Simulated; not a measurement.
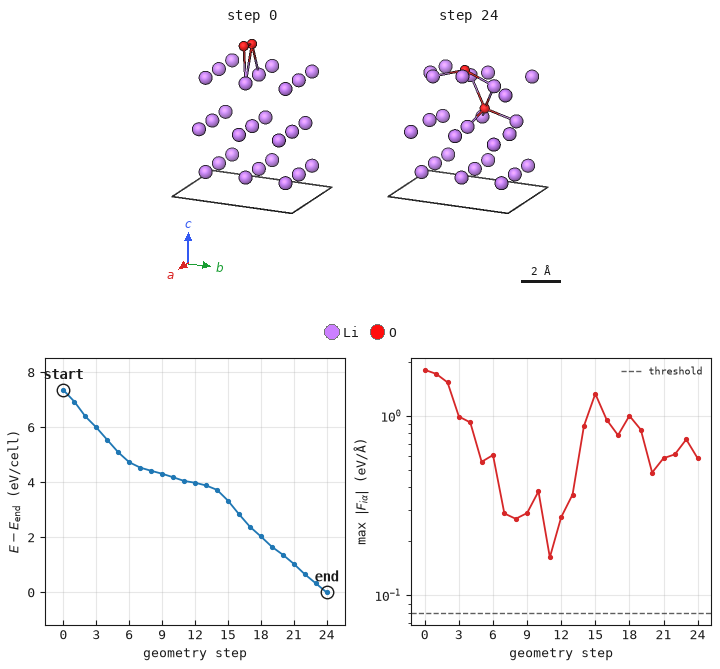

First and last geometry of a constrained relaxation of a slab of composition Li$_{27}$O$_{2}$, with the history of the run. The picture is a ball-and-stick view of the cell of the calculation, outlined in the plane, without the vacuum (origin shifted), seen slightly off an axis.

It is O2 on Li(110), set down by a guess. The run prepares the start of a later molecular dynamics calculation, from a guessed geometry. 9 atoms are held fixed.

The calculation used DFT PBE, scalar-relativistic, plane waves, PAW. (plane-wave cutoff 420 eV; k-point mesh 2 × 2 × 1; occupations fermi dirac; smearing width 0.15 eV; collinear spin; atoms relaxed in a fixed cell; force threshold 0.08 eV/Å; at most 25 steps)

Did the run converge, and what did it change?

The relaxation stopped without meeting its thresholds, so the last structure isn't shown to be converged. It used up its limit of 25 steps. The largest move is that of an O atom, 3.84 Å at 23° to the normal (−c side). Largest moves by element: O 3.84 Å, Li 1.18 Å. The cell doesn't change. Among the contacts that change: Li–O 5.431 → 1.752 Å, Li–O 5.216 → 1.792 Å, Li–O 4.291 → 1.815 Å, Li–O 3.468 → 1.746 Å. New near contacts form, among them: Li–O (3.10 → 2.11 Å), Li–O (3.15 → 1.74 Å), Li–O (3.45 → 2.09 Å), Li–O (3.47 → 1.75 Å). Near contacts open, among them: O–O (1.32 → 2.93 Å). After 24 geometry steps the energy has fallen by 7.354 eV per cell of the calculation. The largest force component goes from 1.8 to 0.58 eV/Å. The program noted that the starting moments weren't kept.

```json
{"step": "0", "E − E(0), meV/atom": "0.00", "largest force component, eV/Å": "1.8062"}
{"step": "1", "E − E(0), meV/atom": "-14.53", "largest force component, eV/Å": "1.7169"}
{"step": "2", "E − E(0), meV/atom": "-32.99", "largest force component, eV/Å": "1.5386"}
{"step": "3", "E − E(0), meV/atom": "-46.80", "largest force component, eV/Å": "0.9920"}
{"step": "4", "E − E(0), meV/atom": "-62.45", "largest force component, eV/Å": "0.9203"}
{"step": "5", "E − E(0), meV/atom": "-77.98", "largest force component, eV/Å": "0.5550"}
{"step": "6", "E − E(0), meV/atom": "-90.41", "largest force component, eV/Å": "0.6053"}
{"step": "7", "E − E(0), meV/atom": "-97.13", "largest force component, eV/Å": "0.2860"}
{"step": "8", "E − E(0), meV/atom": "-101.14", "largest force component, eV/Å": "0.2670"}
{"step": "9", "E − E(0), meV/atom": "-104.82", "largest force component, eV/Å": "0.2875"}
{"step": "10", "E − E(0), meV/atom": "-109.22", "largest force component, eV/Å": "0.3797"}
{"step": "11", "E − E(0), meV/atom": "-113.83", "largest force component, eV/Å": "0.1628"}
{"step": "12", "E − E(0), meV/atom": "-116.11", "largest force component, eV/Å": "0.2728"}
{"step": "13", "E − E(0), meV/atom": "-119.47", "largest force component, eV/Å": "0.3645"}
{"step": "14", "E − E(0), meV/atom": "-124.99", "largest force component, eV/Å": "0.8794"}
{"step": "15", "E − E(0), meV/atom": "-138.53", "largest force component, eV/Å": "1.3291"}
{"step": "16", "E − E(0), meV/atom": "-155.43", "largest force component, eV/Å": "0.9521"}
{"step": "17", "E − E(0), meV/atom": "-171.19", "largest force component, eV/Å": "0.7808"}
{"step": "18", "E − E(0), meV/atom": "-183.42", "largest force component, eV/Å": "1.0023"}
{"step": "19", "E − E(0), meV/atom": "-196.34", "largest force component, eV/Å": "0.8391"}
{"step": "20", "E − E(0), meV/atom": "-206.26", "largest force component, eV/Å": "0.4836"}
{"step": "21", "E − E(0), meV/atom": "-217.72", "largest force component, eV/Å": "0.5814"}
{"step": "22", "E − E(0), meV/atom": "-230.74", "largest force component, eV/Å": "0.6106"}
{"step": "23", "E − E(0), meV/atom": "-242.07", "largest force component, eV/Å": "0.7400"}
{"step": "24", "E − E(0), meV/atom": "-253.60", "largest force component, eV/Å": "0.5811"}
```

Cost: the PBE relaxation behind this (29 atoms in its input) lasted 12 min of wall time on 2 threads of Intel Xeon Platinum 8488C (Sapphire Rapids), with a peak memory of 2.3 GiB. The command was `dft run input.yaml --threads 2 --pin off --max-ram 5120MiB --backend cpu --events-out ev --progress --plain --runs-dir out`. The host was shared with other jobs. The program was a development build.
